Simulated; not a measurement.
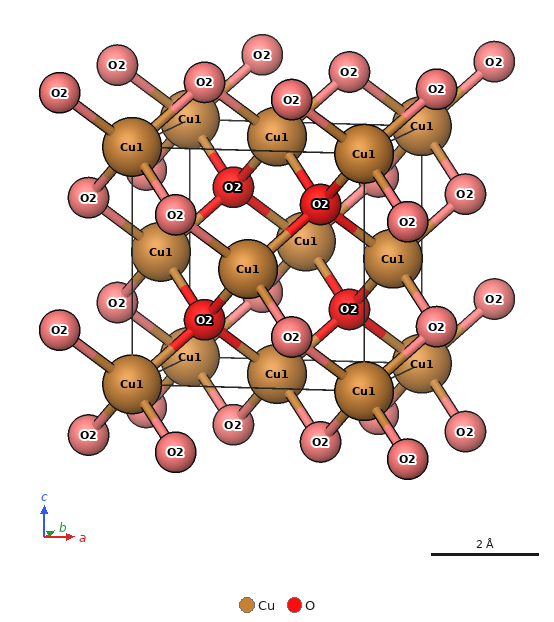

Fig. 1: The input geometry (ball-and-stick view of the cell 4 times as large as that of the calculation, set on its symmetry axes, seen slightly off an axis; neighbours outside the cell are drawn fainter; atoms are numbered from 1 in the order of the input). An atom can appear more than once, as a periodic image. Near neighbours in the periodic cell (some may lie outside the picture): Cu has 4 O at 1.94 Å; O has 4 Cu at 1.94 Å.

## CuO: single-point calculation

CuO (F-43m, 2 atoms in the cell), computed with DFT, LDA, plane waves, PAW, spin-polarised.

The structure was made by swapping elements on the sites of another compound; it need not be a known phase. Figures and captions count atoms from 1; the log counts them from 0 in places.

### The input
```yaml
crystal:
  lattice:
    - [0.0, 2.2394778634, 2.2394778634]
    - [2.2394778634, 0.0, 2.2394778634]
    - [2.2394778634, 2.2394778634, 0.0]
  atoms:
    - { symbol: Cu, position: [0.0, 0.0, 0.0], spin: 0.64 }
    - { symbol: O, position: [0.75, 0.75, 0.75], spin: 0.36 }
kpoints:
  mp_grid: { grid: [22, 22, 22] }
hamiltonian:
  xc: lda
scf:
  occupations: { method: gaussian, width: 0.1 }
output:
  forces: true
  eigenvalues: true
  stress: true
magnetization:
  spin_polarized: true
```

Run on 1 thread of Arm Neoverse V2, 24 GiB of memory available, shared host.

Command:
```bash
dft run input.yaml --threads 1 --pin off --max-ram 3072MiB --backend cpu --events-out ev --progress --plain --runs-dir out
```

### What the program printed
```
Engine: dft, aarch64-unknown-linux-gnu
Pseudopotentials: kind: paw
Pseudopotential: Cu, paw, valence charge 19, recommended cutoff 420 eV (normal), Cu.paw
Pseudopotential: O, paw, valence charge 6, recommended cutoff 420 eV (normal), O.paw
Functional definition: SPW92
  exchange = slater_x
  correlation = pw_c
Crystal: 2 atoms, lattice volume = 22.463 Å³
Basis set: ecut = 420 eV, 459 PW (Γ)
Bands: 17, of which v1, the nominal top of the filled ones, is band 13 counted from 1 (12 counted from 0)
Symmetry: 24 space group operations
Space group: F-43m (ITA 216), of the structure as read, at distance tolerance 2.8e-5 Å
Magnetic group: BNS 216.74 (UNI 1576), of the structure as read, at distance tolerance 2.8e-5 Å
k-points: 328 of 10648 (time reversal used)
Non-local potential: Cu, projectors of the file, l = 0: 3, l = 1: 2, l = 2: 3, l = 3: 1
Non-local potential: O, projectors of the file, l = 0: 2, l = 1: 2, l = 2: 1
PAW form: soft (Blöchl's): semilocal exchange-correlation on the pseudo side does not see the compensation charge
PAW frozen core: Cu, regenerated for the run's functional, and the local potential with it (the file was generated under x = pbe(κ = 0.804, μ = 0.2195149727645171), c = pbe(β = 0.06672455060314922))
PAW frozen core: O, regenerated for the run's functional, and the local potential with it (the file was generated under x = pbe(κ = 0.804, μ = 0.2195149727645171), c = pbe(β = 0.06672455060314922))
PAW one-centre angular grid: Cu, 590 points (default); XC on 64 Gauss nodes
PAW one-centre angular grid: O, 110 points (default); XC on 64 Gauss nodes
Initial density: superposition of atomic densities (chi_scale 0.1, normalization cell, long waves kept (reshape's long-wave potential 0.00 eV rms))
Starting moments: Σ|m| = 1 μB on 2 of 2 sites
Initial wavefunctions: pseudopotential atomic-orbital guess
Functional: x = slater, c = lda
iter 1 solved again at ethr=8.13e-4 eV; its pass at ethr=3.10e-3 eV (dr2=2.03e-1 eV) is discarded
SCF iter   1: F=—  HF=-7109.146746 eV  |F-HF|=—  |Δ(HF+E_count)|=         —  Δρ=4.11e-2 (↑4.11e-2 ↓3.16e-2)  dr2=2.05e-1  dr2_m=1.38e-1  M=0.581 μB ∫|m|=0.591 μB  β_m=0.30  ethr=8.13e-4  ⟨swp⟩=1.0  Hψ=64572  notcnv=0
preconditioner: auto → none  [metal: Δε(μ)=0.001 eV  Ē_g=14.160 eV  σ=0.100 eV  W_gap=0.00  n_scr=8 (ndim 8)  ℏωp=32.3 eV  f_vac=0.016  D(μ)=1.91/eV (n_scr^D=14)  sad-step TF]
SCF iter   2: F=—  HF=-7109.200509 eV  |F-HF|=—  |Δ(HF+E_count)|=   5.38e-2  Δρ=3.20e-2 (↑3.20e-2 ↓1.72e-2)  dr2=9.17e-2  dr2_m=6.53e-2  M=0.564 μB ∫|m|=0.575 μB  β_m=0.30  ethr=8.13e-4  ⟨swp⟩=2.1  Hψ=14349  notcnv=0
spin-set hold released at iteration 2 (site moments show no strong build): the magnetisation degrees of freedom join the quasi-Newton model from the next iteration; the mixer history was kept
SCF iter   3: F=—  HF=-7109.246332 eV  |F-HF|=—  |Δ(HF+E_count)|=   4.58e-2  Δρ=2.20e-2 (↑2.20e-2 ↓1.46e-2)  dr2=2.72e-2  dr2_m=4.89e-2  M=0.529 μB ∫|m|=0.541 μB  β_m=0.05  ethr=3.67e-4  ⟨swp⟩=3.0  Hψ=23116  notcnv=0  defer=65
SCF iter   4: F=—  HF=-7109.260416 eV  |F-HF|=—  |Δ(HF+E_count)|=   1.41e-2  Δρ=1.99e-2 (↑1.99e-2 ↓1.24e-2)  dr2=2.06e-2  dr2_m=4.01e-2  M=0.515 μB ∫|m|=0.527 μB  β_m=0.12  ethr=1.09e-4  ⟨swp⟩=1.0  Hψ=11035  notcnv=0  defer=65
SCF iter   5: F=—  HF=-7109.288787 eV  |F-HF|=—  |Δ(HF+E_count)|=   2.84e-2  Δρ=1.36e-2 (↑1.36e-2 ↓9.14e-3)  dr2=5.04e-3  dr2_m=2.37e-2  M=0.463 μB ∫|m|=0.475 μB  β_m=0.66  ethr=8.22e-5  ⟨swp⟩=2.2  Hψ=16026  notcnv=0  defer=65
SCF iter   6: F=—  HF=-7109.305925 eV  |F-HF|=—  |Δ(HF+E_count)|=   1.71e-2  Δρ=9.71e-3 (↑3.35e-3 ↓9.71e-3)  dr2=1.12e-2  dr2_m=6.74e-3  M=0.312 μB ∫|m|=0.322 μB  β_m=0.83  ethr=2.01e-5  ⟨swp⟩=2.0  Hψ=20383  notcnv=0  defer=65
SCF iter   7: F=—  HF=-7109.308488 eV  |F-HF|=—  |Δ(HF+E_count)|=   2.56e-3  Δρ=4.80e-3 (↑3.20e-3 ↓4.80e-3)  dr2=3.99e-3  dr2_m=2.25e-3  M=0.183 μB ∫|m|=0.188 μB  β_m=0.88  ethr=2.01e-5  ⟨swp⟩=1.6  Hψ=14265  notcnv=0  defer=65
SCF iter   8: F=—  HF=-7109.308888 eV  |F-HF|=—  |Δ(HF+E_count)|=   4.00e-4  Δρ=1.41e-3 (↑1.37e-3 ↓1.41e-3)  dr2=3.47e-5  dr2_m=3.85e-4  M=0.076 μB ∫|m|=0.077 μB  β_m=0.90  ethr=1.60e-5  ⟨swp⟩=2.0  Hψ=15126  notcnv=0  defer=65
SCF iter   9: F=—  HF=-7109.309107 eV  |F-HF|=—  |Δ(HF+E_count)|=   2.19e-4  Δρ=3.72e-4 (↑8.33e-5 ↓3.72e-4)  dr2=1.44e-5  dr2_m=9.29e-6  M=0.002 μB ∫|m|=0.002 μB  β_m=0.95  ethr=1.39e-7  ⟨swp⟩=2.0  Hψ=20228  notcnv=0  defer=65
SCF iter  10: F=—  HF=-7109.309104 eV  |F-HF|=—  |Δ(HF+E_count)|=   2.83e-6  Δρ=9.79e-5 (↑6.90e-5 ↓9.79e-5)  dr2=9.02e-7  dr2_m=1.10e-6  M=-0.006 μB ∫|m|=0.006 μB  β_m=0.97  ethr=5.74e-8  ⟨swp⟩=2.1  Hψ=16779  notcnv=0  defer=65
SCF iter  11: F=—  HF=-7109.309105 eV  |F-HF|=—  |Δ(HF+E_count)|=   5.83e-7  Δρ=5.87e-5 (↑5.87e-5 ↓4.56e-5)  dr2=4.17e-8  dr2_m=5.51e-7  M=-0.004 μB ∫|m|=0.004 μB  β_m=0.98  ethr=4.00e-10  ⟨swp⟩=2.8  Hψ=41047  notcnv=0
SCF iter  12: F=—  HF=-7109.309106 eV  |F-HF|=—  |Δ(HF+E_count)|=   4.96e-7  Δρ=8.43e-6 (↑7.30e-6 ↓8.43e-6)  dr2=1.02e-9  dr2_m=1.25e-8  M=-0.001 μB ∫|m|=0.001 μB  β_m=0.99  ethr=1.67e-10  ⟨swp⟩=5.0  Hψ=47273  notcnv=0
SCF iter  13: F=—  HF=-7109.309106 eV  |F-HF|=—  |Δ(HF+E_count)|=   1.07e-8  Δρ=9.06e-7 (↑9.06e-7 ↓7.36e-7)  dr2=3.37e-11  dr2_m=1.31e-10  M=-0.000 μB ∫|m|=0.000 μB  β_m=1.00  ethr=4.06e-12  ⟨swp⟩=3.0  Hψ=29335  notcnv=0
SCF iter  14: F=-7109.309106 eV  HF=-7109.309106 eV  |F-HF|=2.73e-12  |Δ(HF+E_count)|=  1.05e-10  Δρ=6.52e-8 (↑6.52e-8 ↓1.62e-8)  dr2=9.72e-13  dr2_m=1.94e-13  M=0.000 μB ∫|m|=0.000 μB  ethr=1.00e-12  ⟨swp⟩=2.0  Hψ=21858  notcnv=0
SCF 1 converged in 14 iterations: F = -7109.309106 eV  dr2 = 9.72e-13
  greatest PAW one-centre occupation: 1.000 electrons in one spin orbital (limit 2), on the Cu atom at site 0 (counted from 0), in its partial waves of l = 0
```

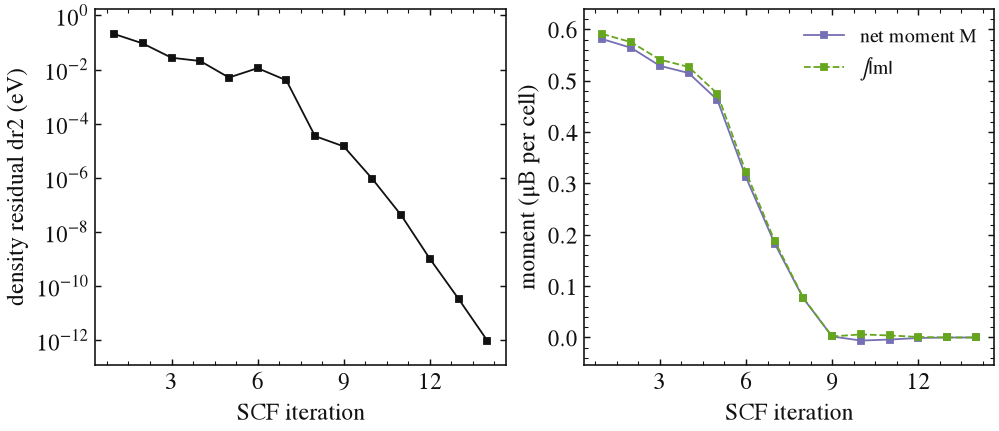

Fig. 2: Convergence of the self-consistent field: density residual dr2 and magnetic moment against the SCF iteration. The residual comes down, with one marked jump up, by a factor of about 2, at step 6. The net moment goes from 0.6 to 0.0 μB per cell, and ∫|m| falls to zero.

```
WARN: the starting moments were not kept: the SCF closed with an absolute magnetisation of 7.1e-7 μB, where they sum to 1 μB in size (2 sites). That is at most 0.1 of that sum. Measured as dr2_m measures the in/out step, that magnetisation stands 7.0e-13 eV from none, at or under the dr2_threshold of 1.0e-7 eV: it is no larger than a step whose dr2_m would equal this threshold. The system may hold no moment; this SCF shows only that its start led to no more than that. To try another start: raise the starting moments (crystal.atoms[].spin, magnetization.per_species, magnetization.initial_magnetization, or on a non-collinear deck that types none of these the spinor_matrix: blocks that start its atoms; where the total moment is fixed, keep their sum and leave initial_magnetization as it is; typed ones take the place of any that the run laid by itself, positive ones on a crystal's lanthanoids without a Hubbard term where scf.initial_density.shell_occupations: [] is typed) or, if the notice of its spin-set hold's release reads "site moments contracting" or "site moments show no strong build", lengthen the hold (scf.mixing.spin_hold: { on: { confirm: 4 } }). Each may lead to a state that holds a moment. A second SCF, from the converged charge density, with the starting moments and any scf.initial_density.shell_occupations laid on it anew, would have followed, and was not run: the deck does not ask for one (magnetization.retry_lost_moments is false, the default). To let it run, set magnetization.retry_lost_moments: true and run the deck again, where that key's refused combinations let it; where memory then withholds it, that run's warning says so.
SCF converged after 14 iterations
Magnetization: 0.0000 μB (12.5000 up, 12.5000 down)
Absolute magnetization: 0.0000 μB (∫|ρ↑−ρ↓|, with the PAW one-centre terms)
Spin contamination: 0.0000 ħ² per cell (⟨S²⟩ above its minimum at these occupations)
Per-site moments (μB) at R_I (Å): [(4.5098565892569474e-7, 0.8000209473783848), (1.947625973715742e-7, 0.8000209473783848)]
Free energy (F): -7109.309106 eV
Harris-Foulkes:  -7109.309106 eV  (|F-HF|=2.73e-12)
Internal energy: -7109.297050 eV  (E = F + TS)
E sigma→0 (E₀):  -7109.303078 eV
Entropy (-TS):   -0.012056 eV (-6.028 meV/atom)
Fermi energy:    9.783852 eV
--- Per-component energies (eV) ---
  E_band       = -473.880218
  E_kinetic    = 468.960601
  E_local      = -5115.385264  (includes V_loc(G=0)·N_el)
  E_nonlocal   = 445.006288
  E_hartree    = 2208.946409
  E_xc         = -159.449603
  E_vxc        = -205.971262  (∫ρ·V_xc dr)
  E_paw        = -1738.095633  (= ΣΔE_a)
  E_vpaw       = -484.386318  (= ΣTr[D̂ρ^β])
  E_aug_tail   = 0.002847  (compensation charges beyond the density's cutoff)
  E_ewald      = -3219.829278
  E_core_change = 0.546582  (= ΣΔE_core)
  E_smearing   = -0.012056  (= −TS)
  E_closure    = 0.000000  (closes the sum)
  Σ components = -7109.309106   (vs F -7109.309106, Δ=0.00e0)
--- Forces (eV/Å), atoms counted from 1 ---
  atom   1  Cu     0.00000000     0.00000000    -0.00000000
  atom   2  O     -0.00000000     0.00000000     0.00000000
  max |Σ_I F_I| component: 3.01e-17 eV/Å
--- Stress (GPa, compression-positive) ---
       -9.245156      -0.000000      -0.000000
        0.000000      -9.245156       0.000000
       -0.000000       0.000000      -9.245156
  P = ⅓ Tr σ = -9.2452 GPa (-92.452 kbar)
--- Band table (eV; the first three rows and the last of 656) ---
  k-point 0 ↑: bands = ["-101.5613", "-59.3779", "-59.3779", "-59.3779", "-9.0780", "4.6492", "4.6492", "4.6492", "7.6723", "7.6723", "10.6253", "10.6253", "10.6253", "10.7232", "24.0677", "24.0677", "24.0677"]
  k-point 1 ↑: bands = ["-101.5613", "-59.3780", "-59.3779", "-59.3779", "-9.0638", "4.6129", "4.6566", "4.6566", "7.6695", "7.6695", "10.4024", "10.6117", "10.6117", "10.9881", "23.8521", "24.0900", "24.0900"]
  k-point 2 ↑: bands = ["-101.5612", "-59.3785", "-59.3780", "-59.3780", "-9.0224", "4.5099", "4.6771", "4.6771", "7.6622", "7.6622", "10.1447", "10.5706", "10.5706", "11.3633", "23.2874", "24.1482", "24.1482"]
  k-point 327 ↓: bands = ["-101.5606", "-59.3843", "-59.3830", "-59.3812", "-8.1065", "4.0881", "4.6162", "5.3956", "7.3740", "7.5824", "8.0426", "8.2633", "9.1614", "17.3120", "19.7086", "20.7682", "21.7541"]
```

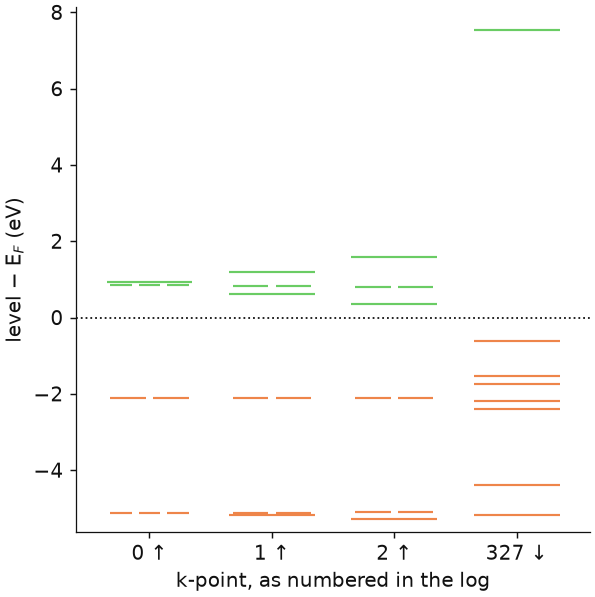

Fig. 3: Kohn–Sham levels near the Fermi level (dotted) at the few k-points that the log prints; levels within 0.02 eV of each other stand side by side. The system is metallic on the full mesh.

### Summary

| quantity | value |
| --- | --- |
| outcome | converged |
| space group (tolerance 0.01 Å) | F-43m (216) |
| electrons treated | 25 |
| free energy | −7109.3091 eV |
| Fermi energy | 9.784 eV |
| gap on the k-point mesh | none (metallic) |
| net moment of the cell | 0.00 μB |
| integrated absolute moment | 0.00 μB |
| pressure | −9.25 GPa |
| largest force (length of the vector) | under 0.001 eV/Å |
| wall time | 32 s |
| peak memory | 0.5 GiB |

Settings chosen away from the usual ones: hamiltonian.xc set to lda (from r2scan); basis.ecutwfc removed. Warnings of the run: some starting moments were not kept. The cell is under a tension of 9.2 GPa at this level, so it is not at its equilibrium volume.
